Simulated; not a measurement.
# P on Pt(111): the work function

The potential energy of an electron, averaged over planes parallel to the surface, for a clean slab of Pt(111) and one with P on its upper face (PBE). Zero is each slab's Fermi level.

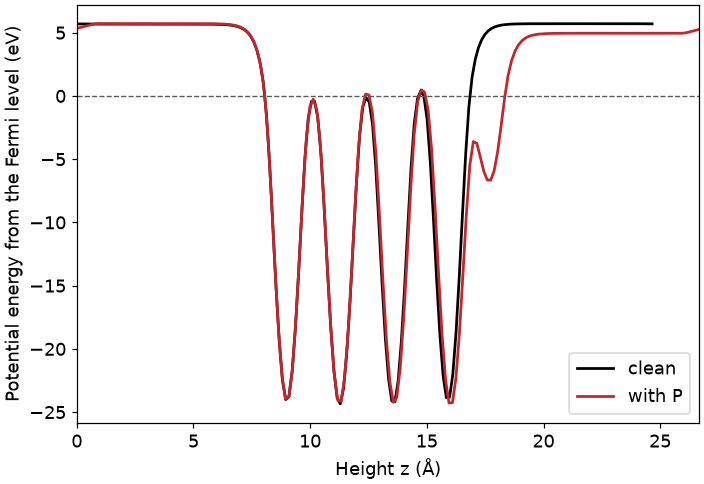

There is one P atom to 13.3 Å² of surface. P lowers the work function of the covered face from 5.70 to 4.95 eV; the bare lower face of the same slab stays at 5.71 eV. A drop means that the layer carries a dipole with its positive end outwards, of 0.06 e Å for each adsorbate. The slopes at the cell's edges are the counter-step of the dipole correction.

Unless a measurement is named, the values are calculated.

What the underlying runs cost (PBE, cutoff 420 eV), all on 4 threads of Arm Neoverse V1, shared host:

| run | formula | atoms | k-mesh | wall time |
| --- | --- | --- | --- | --- |
| relaxation of atoms | Pt | 4 | 12×12×1 | 18 s |
| relaxation of atoms and DOS | PPt8 | 18 | 6×6×1 | 5.6 min |
